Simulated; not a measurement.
# The network of 79SiO₂–21B₂O₃ (mol %) glass

A 79SiO₂–21B₂O₃ (mol %) glass at 2.10 g/cm³. 96 atoms were melted at 4000 K with Guillot and Sator's pair potential (2007) with the boron terms of Wang and co-workers (2018) and cooled to 300 K at 100 K/ps, and the energy was minimised. The density is an input, not a result.

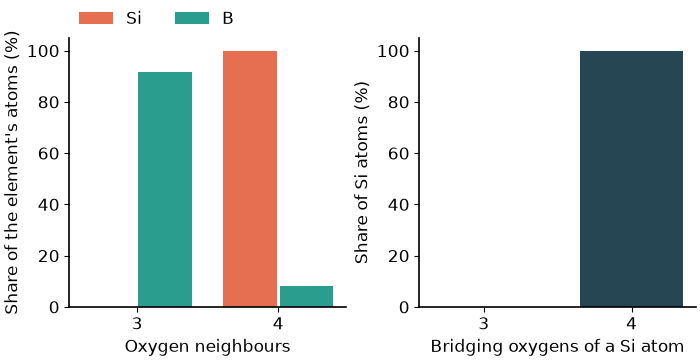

All 22 Si atoms have four oxygen neighbours. Of the 12 B atoms 11 have three oxygen neighbours and 1 has four. An oxygen bridges where it is bound to two or more Si or B atoms: all 62 oxygens do. On average a Si atom has 4.00 bridging oxygens. Neighbouring units (each a Si or B atom with its oxygens) share one corner each, never an edge.

Unless a measurement is named, the values are calculated.

Run time: 9.2 s on 4 threads of Arm Neoverse V2, shared host (SCF, PBE, Si11B6O31, 96 atoms, k-mesh 1×1×1, cutoff 420 eV).
